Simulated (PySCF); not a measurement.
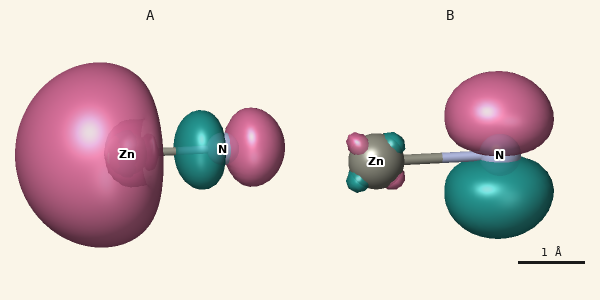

Figure. ZnN (quartet). Two frontier α-spin orbitals, each drawn at the value that holds 80 % of its norm (teal and pink are the two phases), in no order; of a degenerate pair one member is drawn.

Level of theory: PySCF, PBE0/6-31G(d,p), non-relativistic, at a bond length of 1.955 Å.

**Label each orbital by symmetry, say whether it is occupied, and order them by energy.**

Orbital B: π, occupied in this spin, −9.04 eV; mainly on N (95 %).
Orbital A: σ, occupied in this spin, −5.68 eV; mainly on Zn (85 %).
